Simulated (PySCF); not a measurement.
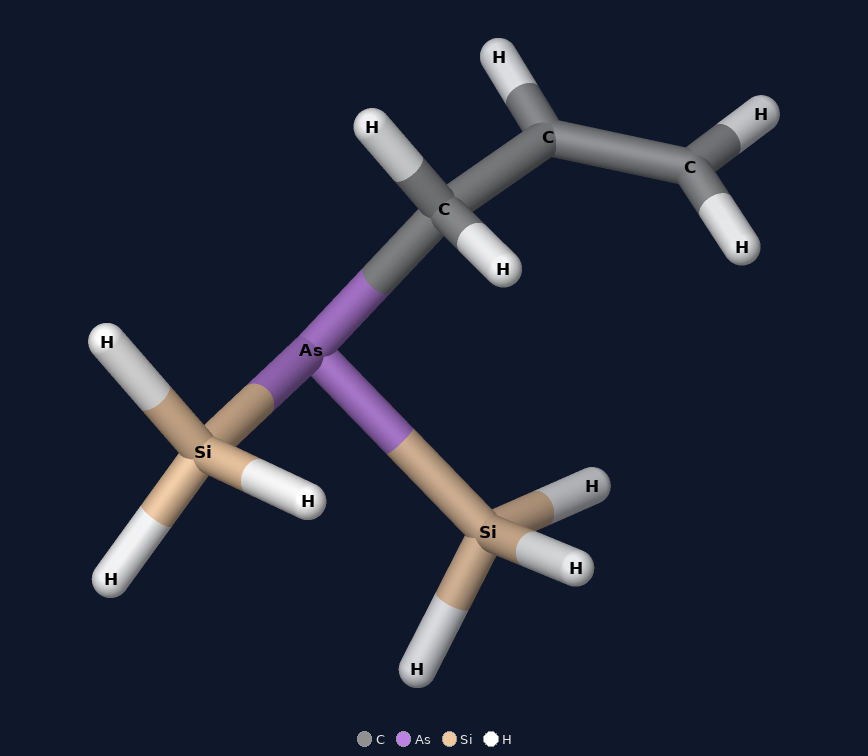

The computed structure is the end point of a GFN2-xTB optimisation. No frequency run is at hand to confirm it as a minimum. Properties computed with CAM-B3LYP/def2-SVPD, gas phase (PySCF 2.14.0). Excitations: vertical, linear response.

Predict the main results.

The species is C₃H₁₁AsSi₂ (`C=CC[As]([SiH3])[SiH3]`).
- dipole moment: 0.78 D
- HOMO energy (Kohn–Sham orbital): −8.21 eV
- LUMO energy (Kohn–Sham orbital): 0.63 eV
- HOMO–LUMO gap: 8.84 eV
- mean static polarisability: 127.3 bohr³
- lowest vertical singlet excitation: 5.63 eV
- its oscillator strength: 0.033
- brightest of the 8 lowest singlets: 6.75 eV
- its oscillator strength: 0.22

The geometry is semi-empirical. Around As, Si such bond lengths and angles can be off by a tenth of an ångström or more and by several degrees, and values that hang on the shape move with them.

Cost: the TDDFT CAM-B3LYP/def2-SVPD run behind this (17 atoms in its input) took 71 s of wall time on one thread (processor not recorded).
